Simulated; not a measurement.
## BSiH₅F₂: molecular dynamics (part 1 of 3)

System: BSiH₅F₂.
Method: RKS PBE/6-31G*.

It belongs to a series of runs on one base structure; here: dynamics from the highest image of the converged band. Figures and captions count atoms from 1; the log counts them from 0 in places.

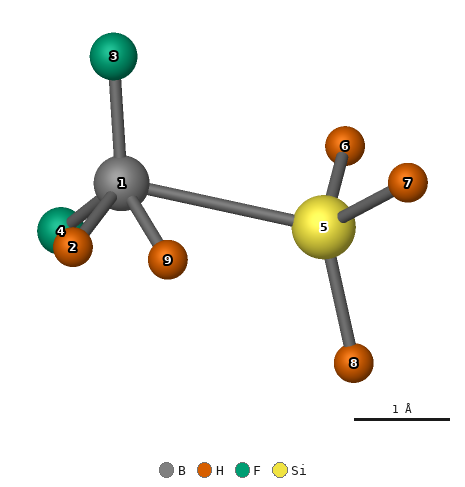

Fig. 1: The structure as given in the input (ball-and-stick view, seen at a tilt; atoms are numbered from 1 in the order of the input). Bond lengths as drawn: B–F 1.37 Å, B–H 1.28 to 1.38 Å, B–Si 2.19 Å and H–Si 1.50 Å.

## The input
```yaml
crystal:
  periodic: [false, false, false]
  atoms:
    - { symbol: B, position_ang: [-0.080802, -0.219319, 0.19189] }
    - { symbol: H, position_ang: [0.266138, 0.601999, 1.241306] }
    - { symbol: F, position_ang: [0.838874, 0.006249, -0.796952] }
    - { symbol: F, position_ang: [-1.412011, -0.004048, -0.044754] }
    - { symbol: Si, position_ang: [0.126721, -2.316931, 0.78303] }
    - { symbol: H, position_ang: [-0.307884, -2.902455, -0.526559] }
    - { symbol: H, position_ang: [1.525498, -2.763129, 1.092549] }
    - { symbol: H, position_ang: [-0.801136, -2.774575, 1.869822] }
    - { symbol: H, position_ang: [0.320301, -0.417592, 1.389466] }
basis:
  gaussian: { orbitals: "6-31G*" }
hamiltonian:
  xc: pbe
md:
  timestep: 0.5
  n_steps: 200
  ensemble: nve
  temperature: 300.0
  initial_velocities: maxwell_boltzmann
  seed: 5171
```

Hardware: 1 thread of Arm Neoverse V1, 24 GiB of memory available, shared host.

Launched with:
```bash
dft run input.yaml --threads 1 --pin off --max-ram 2048MiB --backend cpu --events-out ev --progress --plain --runs-dir out
```

## Output
```
Engine: dft, aarch64-unknown-linux-gnu
Functional definition: PBE
  parameter kappa = 0.804
  parameter beta = 0.06672455060314922
  exchange = pbe_x(kappa = kappa, mu = beta*pi^2/3)
  correlation = pbe_c(beta = beta)
831 factors; their error is unknown
mean field evaluation 1: about -14056.0905 eV, gradient 3.5e1 eV
mean field evaluation 2: about -14052.0299 eV, gradient 6.3e1 eV
mean field evaluation 4: about -14058.1948 eV, gradient 1.6e0 eV
mean field evaluation 8: about -14058.1986 eV, gradient 3.6e-2 eV
mean field evaluation 16: about -14058.1303 eV, gradient 5.8e-5 eV
mean field -14058.13032352 eV, -516.6267604462 hartree, gradient 5.8e-5 eV, S^2 0.000000; 0 other end points of the search recorded, 0 dependent functions left out
the calculation of the forces begins
reference -14058.13035461 eV, -516.6267615890 hartree; 21, 21 occupied and 53, 53 virtual orbitals, 831 factors
md step     0: t =     0.00 fs  T =   300.0 K  F+E_penalty+E_count = -14058.13032352 eV  E_kin = 0.271446 eV  conserved = -14057.85887752 eV  (26 SCF iters)
these checks for a lower state are left out or cut short: starts, cluster_reference, orbital_swaps, neighbouring_geometries, increment
831 factors; their error is unknown
mean field -14058.12312090 eV, -516.6264957551 hartree, gradient 2.4e-5 eV, S^2 0.000000; 0 other end points of the search recorded, 0 dependent functions left out
the calculation of the forces begins
reference -14058.12315204 eV, -516.6264968995 hartree; 21, 21 occupied and 53, 53 virtual orbitals, 831 factors
md step     1: t =     0.50 fs  T =   292.2 K  F+E_penalty+E_count = -14058.12312090 eV  E_kin = 0.264395 eV  conserved = -14057.85872613 eV  (28 SCF iters)
[... from here on the SCF iterations and repeated set-up lines of each step are left out, up to the last step ...]
md step     2: t =     1.00 fs  T =   270.4 K  F+E_penalty+E_count = -14058.10318408 eV  E_kin = 0.244694 eV  conserved = -14057.85849010 eV  (28 SCF iters)
md step     3: t =     1.50 fs  T =   238.5 K  F+E_penalty+E_count = -14058.07396798 eV  E_kin = 0.215755 eV  conserved = -14057.85821310 eV  (28 SCF iters)
md step     4: t =     2.00 fs  T =   200.9 K  F+E_penalty+E_count = -14058.03966742 eV  E_kin = 0.181735 eV  conserved = -14057.85793246 eV  (28 SCF iters)
md step     5: t =     2.50 fs  T =   162.4 K  F+E_penalty+E_count = -14058.00461662 eV  E_kin = 0.146940 eV  conserved = -14057.85767705 eV  (28 SCF iters)
md step     6: t =     3.00 fs  T =   127.5 K  F+E_penalty+E_count = -14057.97281676 eV  E_kin = 0.115350 eV  conserved = -14057.85746640 eV  (29 SCF iters)
md step     7: t =     3.50 fs  T =    99.8 K  F+E_penalty+E_count = -14057.94759865 eV  E_kin = 0.090286 eV  conserved = -14057.85731312 eV  (28 SCF iters)
md step     8: t =     4.00 fs  T =    82.0 K  F+E_penalty+E_count = -14057.93140119 eV  E_kin = 0.074177 eV  conserved = -14057.85722443 eV  (30 SCF iters)
md step     9: t =     4.50 fs  T =    75.6 K  F+E_penalty+E_count = -14057.92564448 eV  E_kin = 0.068442 eV  conserved = -14057.85720270 eV  (30 SCF iters)
md step    10: t =     5.00 fs  T =    81.2 K  F+E_penalty+E_count = -14057.93068145 eV  E_kin = 0.073434 eV  conserved = -14057.85724698 eV  (29 SCF iters)
md step    11: t =     5.50 fs  T =    97.8 K  F+E_penalty+E_count = -14057.94581413 eV  E_kin = 0.088462 eV  conserved = -14057.85735258 eV  (29 SCF iters)
md step    12: t =     6.00 fs  T =   123.6 K  F+E_penalty+E_count = -14057.96937459 eV  E_kin = 0.111864 eV  conserved = -14057.85751042 eV  (29 SCF iters)
md step    13: t =     6.50 fs  T =   156.0 K  F+E_penalty+E_count = -14057.99887812 eV  E_kin = 0.141171 eV  conserved = -14057.85770734 eV  (29 SCF iters)
md step    14: t =     7.00 fs  T =   191.6 K  F+E_penalty+E_count = -14058.03125645 eV  E_kin = 0.173332 eV  conserved = -14057.85792411 eV  (28 SCF iters)
md step    15: t =     7.50 fs  T =   226.6 K  F+E_penalty+E_count = -14058.06318488 eV  E_kin = 0.205051 eV  conserved = -14057.85813436 eV  (28 SCF iters)
md step    16: t =     8.00 fs  T =   257.7 K  F+E_penalty+E_count = -14058.09150779 eV  E_kin = 0.233201 eV  conserved = -14057.85830724 eV  (28 SCF iters)
md step    17: t =     8.50 fs  T =   282.2 K  F+E_penalty+E_count = -14058.11373857 eV  E_kin = 0.255329 eV  conserved = -14057.85840953 eV  (29 SCF iters)
md step    18: t =     9.00 fs  T =   298.6 K  F+E_penalty+E_count = -14058.12858391 eV  E_kin = 0.270173 eV  conserved = -14057.85841127 eV  (25 SCF iters)
md step    19: t =     9.50 fs  T =   307.4 K  F+E_penalty+E_count = -14058.13639868 eV  E_kin = 0.278104 eV  conserved = -14057.85829507 eV  (28 SCF iters)
md step    20: t =    10.00 fs  T =   311.0 K  F+E_penalty+E_count = -14058.13943806 eV  E_kin = 0.281373 eV  conserved = -14057.85806456 eV  (28 SCF iters)
md step    21: t =    10.50 fs  T =   313.9 K  F+E_penalty+E_count = -14058.14177356 eV  E_kin = 0.284024 eV  conserved = -14057.85774972 eV  (27 SCF iters)
md step    22: t =    11.00 fs  T =   322.0 K  F+E_penalty+E_count = -14058.14878919 eV  E_kin = 0.291381 eV  conserved = -14057.85740837 eV  (27 SCF iters)
md step    23: t =    11.50 fs  T =   341.7 K  F+E_penalty+E_count = -14058.16627000 eV  E_kin = 0.309155 eV  conserved = -14057.85711508 eV  (27 SCF iters)
md step    24: t =    12.00 fs  T =   378.3 K  F+E_penalty+E_count = -14058.19923649 eV  E_kin = 0.342291 eV  conserved = -14057.85694559 eV  (27 SCF iters)
md step    25: t =    12.50 fs  T =   435.2 K  F+E_penalty+E_count = -14058.25075953 eV  E_kin = 0.393796 eV  conserved = -14057.85696360 eV  (27 SCF iters)
md step    26: t =    13.00 fs  T =   512.6 K  F+E_penalty+E_count = -14058.32098476 eV  E_kin = 0.463775 eV  conserved = -14057.85720979 eV  (28 SCF iters)
md step    27: t =    13.50 fs  T =   606.6 K  F+E_penalty+E_count = -14058.40654266 eV  E_kin = 0.548850 eV  conserved = -14057.85769295 eV  (28 SCF iters)
md step    28: t =    14.00 fs  T =   709.6 K  F+E_penalty+E_count = -14058.50047900 eV  E_kin = 0.642097 eV  conserved = -14057.85838229 eV  (27 SCF iters)
md step    29: t =    14.50 fs  T =   810.8 K  F+E_penalty+E_count = -14058.59282638 eV  E_kin = 0.733626 eV  conserved = -14057.85919992 eV  (27 SCF iters)
md step    30: t =    15.00 fs  T =   897.3 K  F+E_penalty+E_count = -14058.67191973 eV  E_kin = 0.811905 eV  conserved = -14057.86001484 eV  (27 SCF iters)
md step    31: t =    15.50 fs  T =   957.0 K  F+E_penalty+E_count = -14058.72651409 eV  E_kin = 0.865872 eV  conserved = -14057.86064204 eV  (27 SCF iters)
md step    32: t =    16.00 fs  T =   981.2 K  F+E_penalty+E_count = -14058.74864314 eV  E_kin = 0.887775 eV  conserved = -14057.86086844 eV  (27 SCF iters)
md step    33: t =    16.50 fs  T =   968.5 K  F+E_penalty+E_count = -14058.73681785 eV  E_kin = 0.876313 eV  conserved = -14057.86050448 eV  (27 SCF iters)
md step    34: t =    17.00 fs  T =   927.5 K  F+E_penalty+E_count = -14058.69869290 eV  E_kin = 0.839204 eV  conserved = -14057.85948888 eV  (27 SCF iters)
md step    35: t =    17.50 fs  T =   877.1 K  F+E_penalty+E_count = -14058.65161065 eV  E_kin = 0.793588 eV  conserved = -14057.85802308 eV  (27 SCF iters)
md step    36: t =    18.00 fs  T =   842.8 K  F+E_penalty+E_count = -14058.61918764 eV  E_kin = 0.762583 eV  conserved = -14057.85660421 eV  (27 SCF iters)
md step    37: t =    18.50 fs  T =   848.6 K  F+E_penalty+E_count = -14058.62367790 eV  E_kin = 0.767845 eV  conserved = -14057.85583307 eV  (26 SCF iters)
md step    38: t =    19.00 fs  T =   907.4 K  F+E_penalty+E_count = -14058.67704871 eV  E_kin = 0.820994 eV  conserved = -14057.85605519 eV  (27 SCF iters)
md step    39: t =    19.50 fs  T =  1015.4 K  F+E_penalty+E_count = -14058.77591662 eV  E_kin = 0.918793 eV  conserved = -14057.85712323 eV  (26 SCF iters)
md step    40: t =    20.00 fs  T =  1155.1 K  F+E_penalty+E_count = -14058.90364311 eV  E_kin = 1.045117 eV  conserved = -14057.85852599 eV  (27 SCF iters)
md step    41: t =    20.50 fs  T =  1302.0 K  F+E_penalty+E_count = -14059.03783916 eV  E_kin = 1.178099 eV  conserved = -14057.85974026 eV  (27 SCF iters)
md step    42: t =    21.00 fs  T =  1434.3 K  F+E_penalty+E_count = -14059.15829435 eV  E_kin = 1.297805 eV  conserved = -14057.86048911 eV  (27 SCF iters)
md step    43: t =    21.50 fs  T =  1537.0 K  F+E_penalty+E_count = -14059.25150531 eV  E_kin = 1.390744 eV  conserved = -14057.86076099 eV  (27 SCF iters)
md step    44: t =    22.00 fs  T =  1603.2 K  F+E_penalty+E_count = -14059.31129291 eV  E_kin = 1.450609 eV  conserved = -14057.86068378 eV  (27 SCF iters)
md step    45: t =    22.50 fs  T =  1632.2 K  F+E_penalty+E_count = -14059.33719805 eV  E_kin = 1.476803 eV  conserved = -14057.86039517 eV  (27 SCF iters)
md step    46: t =    23.00 fs  T =  1627.4 K  F+E_penalty+E_count = -14059.33249802 eV  E_kin = 1.472508 eV  conserved = -14057.85999009 eV  (27 SCF iters)
md step    47: t =    23.50 fs  T =  1595.1 K  F+E_penalty+E_count = -14059.30275748 eV  E_kin = 1.443246 eV  conserved = -14057.85951174 eV  (27 SCF iters)
md step    48: t =    24.00 fs  T =  1543.0 K  F+E_penalty+E_count = -14059.25507915 eV  E_kin = 1.396105 eV  conserved = -14057.85897456 eV  (27 SCF iters)
md step    49: t =    24.50 fs  T =  1480.2 K  F+E_penalty+E_count = -14059.19773780 eV  E_kin = 1.339338 eV  conserved = -14057.85839932 eV  (27 SCF iters)
md step    50: t =    25.00 fs  T =  1416.7 K  F+E_penalty+E_count = -14059.13973207 eV  E_kin = 1.281900 eV  conserved = -14057.85783237 eV  (27 SCF iters)
md step    51: t =    25.50 fs  T =  1362.3 K  F+E_penalty+E_count = -14059.08995479 eV  E_kin = 1.232604 eV  conserved = -14057.85735059 eV  (28 SCF iters)
md step    52: t =    26.00 fs  T =  1325.0 K  F+E_penalty+E_count = -14059.05594871 eV  E_kin = 1.198908 eV  conserved = -14057.85704115 eV  (28 SCF iters)
md step    53: t =    26.50 fs  T =  1310.3 K  F+E_penalty+E_count = -14059.04254834 eV  E_kin = 1.185582 eV  conserved = -14057.85696668 eV  (28 SCF iters)
md step    54: t =    27.00 fs  T =  1319.4 K  F+E_penalty+E_count = -14059.05091429 eV  E_kin = 1.193779 eV  conserved = -14057.85713519 eV  (28 SCF iters)
md step    55: t =    27.50 fs  T =  1349.3 K  F+E_penalty+E_count = -14059.07840153 eV  E_kin = 1.220908 eV  conserved = -14057.85749326 eV  (28 SCF iters)
md step    56: t =    28.00 fs  T =  1394.1 K  F+E_penalty+E_count = -14059.11936934 eV  E_kin = 1.261423 eV  conserved = -14057.85794613 eV  (27 SCF iters)
md step    57: t =    28.50 fs  T =  1445.9 K  F+E_penalty+E_count = -14059.16663173 eV  E_kin = 1.308238 eV  conserved = -14057.85839348 eV  (25 SCF iters)
md step    58: t =    29.00 fs  T =  1496.7 K  F+E_penalty+E_count = -14059.21300813 eV  E_kin = 1.354245 eV  conserved = -14057.85876355 eV  (28 SCF iters)
md step    59: t =    29.50 fs  T =  1540.0 K  F+E_penalty+E_count = -14059.25247447 eV  E_kin = 1.393445 eV  conserved = -14057.85902926 eV  (28 SCF iters)
md step    60: t =    30.00 fs  T =  1571.0 K  F+E_penalty+E_count = -14059.28067346 eV  E_kin = 1.421472 eV  conserved = -14057.85920134 eV  (29 SCF iters)
md step    61: t =    30.50 fs  T =  1586.6 K  F+E_penalty+E_count = -14059.29485341 eV  E_kin = 1.435545 eV  conserved = -14057.85930862 eV  (28 SCF iters)
md step    62: t =    31.00 fs  T =  1585.0 K  F+E_penalty+E_count = -14059.29352215 eV  E_kin = 1.434149 eV  conserved = -14057.85937298 eV  (28 SCF iters)
md step    63: t =    31.50 fs  T =  1565.8 K  F+E_penalty+E_count = -14059.27619448 eV  E_kin = 1.416812 eV  conserved = -14057.85938236 eV  (28 SCF iters)
md step    64: t =    32.00 fs  T =  1529.9 K  F+E_penalty+E_count = -14059.24359476 eV  E_kin = 1.384314 eV  conserved = -14057.85928065 eV  (28 SCF iters)
md step    65: t =    32.50 fs  T =  1480.4 K  F+E_penalty+E_count = -14059.19846490 eV  E_kin = 1.339484 eV  conserved = -14057.85898068 eV  (29 SCF iters)
md step    66: t =    33.00 fs  T =  1423.8 K  F+E_penalty+E_count = -14059.14673933 eV  E_kin = 1.288324 eV  conserved = -14057.85841510 eV  (28 SCF iters)
md step    67: t =    33.50 fs  T =  1371.2 K  F+E_penalty+E_count = -14059.09830826 eV  E_kin = 1.240688 eV  conserved = -14057.85762035 eV  (28 SCF iters)
md step    68: t =    34.00 fs  T =  1336.6 K  F+E_penalty+E_count = -14059.06618388 eV  E_kin = 1.209381 eV  conserved = -14057.85680268 eV  (28 SCF iters)
md step    69: t =    34.50 fs  T =  1333.9 K  F+E_penalty+E_count = -14059.06323650 eV  E_kin = 1.206939 eV  conserved = -14057.85629720 eV  (27 SCF iters)
md step    70: t =    35.00 fs  T =  1371.3 K  F+E_penalty+E_count = -14059.09719554 eV  E_kin = 1.240800 eV  conserved = -14057.85639524 eV  (27 SCF iters)
md step    71: t =    35.50 fs  T =  1447.0 K  F+E_penalty+E_count = -14059.16643722 eV  E_kin = 1.309294 eV  conserved = -14057.85714283 eV  (26 SCF iters)
md step    72: t =    36.00 fs  T =  1548.5 K  F+E_penalty+E_count = -14059.25938393 eV  E_kin = 1.401095 eV  conserved = -14057.85828871 eV  (28 SCF iters)
md step    73: t =    36.50 fs  T =  1656.5 K  F+E_penalty+E_count = -14059.35823883 eV  E_kin = 1.498808 eV  conserved = -14057.85943112 eV  (27 SCF iters)
md step    74: t =    37.00 fs  T =  1751.4 K  F+E_penalty+E_count = -14059.44497381 eV  E_kin = 1.584740 eV  conserved = -14057.86023427 eV  (28 SCF iters)
md step    75: t =    37.50 fs  T =  1819.0 K  F+E_penalty+E_count = -14059.50645413 eV  E_kin = 1.645899 eV  conserved = -14057.86055549 eV  (26 SCF iters)
md step    76: t =    38.00 fs  T =  1852.7 K  F+E_penalty+E_count = -14059.53678276 eV  E_kin = 1.676344 eV  conserved = -14057.86043871 eV  (27 SCF iters)
md step    77: t =    38.50 fs  T =  1853.2 K  F+E_penalty+E_count = -14059.53684959 eV  E_kin = 1.676819 eV  conserved = -14057.86003080 eV  (27 SCF iters)
md step    78: t =    39.00 fs  T =  1826.6 K  F+E_penalty+E_count = -14059.51221853 eV  E_kin = 1.652718 eV  conserved = -14057.85950067 eV  (27 SCF iters)
md step    79: t =    39.50 fs  T =  1781.1 K  F+E_penalty+E_count = -14059.47058928 eV  E_kin = 1.611608 eV  conserved = -14057.85898133 eV  (27 SCF iters)
md step    80: t =    40.00 fs  T =  1725.4 K  F+E_penalty+E_count = -14059.41973261 eV  E_kin = 1.561186 eV  conserved = -14057.85854631 eV  (28 SCF iters)
md step    81: t =    40.50 fs  T =  1666.7 K  F+E_penalty+E_count = -14059.36629246 eV  E_kin = 1.508077 eV  conserved = -14057.85821544 eV  (27 SCF iters)
md step    82: t =    41.00 fs  T =  1610.7 K  F+E_penalty+E_count = -14059.31538425 eV  E_kin = 1.457404 eV  conserved = -14057.85797995 eV  (28 SCF iters)
md step    83: t =    41.50 fs  T =  1561.5 K  F+E_penalty+E_count = -14059.27066645 eV  E_kin = 1.412846 eV  conserved = -14057.85782074 eV  (28 SCF iters)
md step    84: t =    42.00 fs  T =  1521.7 K  F+E_penalty+E_count = -14059.23460013 eV  E_kin = 1.376882 eV  conserved = -14057.85771825 eV  (28 SCF iters)
md step    85: t =    42.50 fs  T =  1493.2 K  F+E_penalty+E_count = -14059.20874040 eV  E_kin = 1.351086 eV  conserved = -14057.85765459 eV  (29 SCF iters)
md step    86: t =    43.00 fs  T =  1477.0 K  F+E_penalty+E_count = -14059.19400557 eV  E_kin = 1.336389 eV  conserved = -14057.85761643 eV  (29 SCF iters)
md step    87: t =    43.50 fs  T =  1473.5 K  F+E_penalty+E_count = -14059.19087672 eV  E_kin = 1.333277 eV  conserved = -14057.85759994 eV  (28 SCF iters)
md step    88: t =    44.00 fs  T =  1483.0 K  F+E_penalty+E_count = -14059.19945952 eV  E_kin = 1.341845 eV  conserved = -14057.85761430 eV  (29 SCF iters)
md step    89: t =    44.50 fs  T =  1504.9 K  F+E_penalty+E_count = -14059.21935725 eV  E_kin = 1.361675 eV  conserved = -14057.85768194 eV  (28 SCF iters)
md step    90: t =    45.00 fs  T =  1537.9 K  F+E_penalty+E_count = -14059.24936052 eV  E_kin = 1.391529 eV  conserved = -14057.85783201 eV  (28 SCF iters)
md step    91: t =    45.50 fs  T =  1579.3 K  F+E_penalty+E_count = -14059.28704122 eV  E_kin = 1.428950 eV  conserved = -14057.85809115 eV  (28 SCF iters)
md step    92: t =    46.00 fs  T =  1624.6 K  F+E_penalty+E_count = -14059.32840154 eV  E_kin = 1.469931 eV  conserved = -14057.85847007 eV  (28 SCF iters)
md step    93: t =    46.50 fs  T =  1667.6 K  F+E_penalty+E_count = -14059.36778473 eV  E_kin = 1.508837 eV  conserved = -14057.85894769 eV  (29 SCF iters)
md step    94: t =    47.00 fs  T =  1700.7 K  F+E_penalty+E_count = -14059.39828262 eV  E_kin = 1.538829 eV  conserved = -14057.85945403 eV  (24 SCF iters)
md step    95: t =    47.50 fs  T =  1716.4 K  F+E_penalty+E_count = -14059.41287372 eV  E_kin = 1.553012 eV  conserved = -14057.85986130 eV  (28 SCF iters)
md step    96: t =    48.00 fs  T =  1709.1 K  F+E_penalty+E_count = -14059.40639922 eV  E_kin = 1.546401 eV  conserved = -14057.85999835 eV  (28 SCF iters)
md step    97: t =    48.50 fs  T =  1678.1 K  F+E_penalty+E_count = -14059.37811181 eV  E_kin = 1.518409 eV  conserved = -14057.85970319 eV  (27 SCF iters)
md step    98: t =    49.00 fs  T =  1630.2 K  F+E_penalty+E_count = -14059.33393586 eV  E_kin = 1.475011 eV  conserved = -14057.85892461 eV  (27 SCF iters)
md step    99: t =    49.50 fs  T =  1579.4 K  F+E_penalty+E_count = -14059.28694038 eV  E_kin = 1.429109 eV  conserved = -14057.85783132 eV  (27 SCF iters)
md step   100: t =    50.00 fs  T =  1544.7 K  F+E_penalty+E_count = -14059.25452102 eV  E_kin = 1.397695 eV  conserved = -14057.85682628 eV  (27 SCF iters)
md step   101: t =    50.50 fs  T =  1542.7 K  F+E_penalty+E_count = -14059.25225375 eV  E_kin = 1.395876 eV  conserved = -14057.85637807 eV  (27 SCF iters)
md step   102: t =    51.00 fs  T =  1580.7 K  F+E_penalty+E_count = -14059.28695995 eV  E_kin = 1.430221 eV  conserved = -14057.85673865 eV  (27 SCF iters)
md step   103: t =    51.50 fs  T =  1652.5 K  F+E_penalty+E_count = -14059.35301232 eV  E_kin = 1.495237 eV  conserved = -14057.85777561 eV  (27 SCF iters)
md step   104: t =    52.00 fs  T =  1740.9 K  F+E_penalty+E_count = -14059.43428691 eV  E_kin = 1.575224 eV  conserved = -14057.85906275 eV  (27 SCF iters)
md step   105: t =    52.50 fs  T =  1823.9 K  F+E_penalty+E_count = -14059.51048424 eV  E_kin = 1.650344 eV  conserved = -14057.86014024 eV  (27 SCF iters)
md step   106: t =    53.00 fs  T =  1882.6 K  F+E_penalty+E_count = -14059.56410868 eV  E_kin = 1.703384 eV  conserved = -14057.86072451 eV  (26 SCF iters)
md step   107: t =    53.50 fs  T =  1905.6 K  F+E_penalty+E_count = -14059.58498927 eV  E_kin = 1.724233 eV  conserved = -14057.86075666 eV  (27 SCF iters)
```

The PBE/6-31G* dynamics run behind this (9 atoms in its input) took 6.8 min of wall time on one thread of Arm Neoverse V1. The machine was shared with other jobs. The program was a development build.
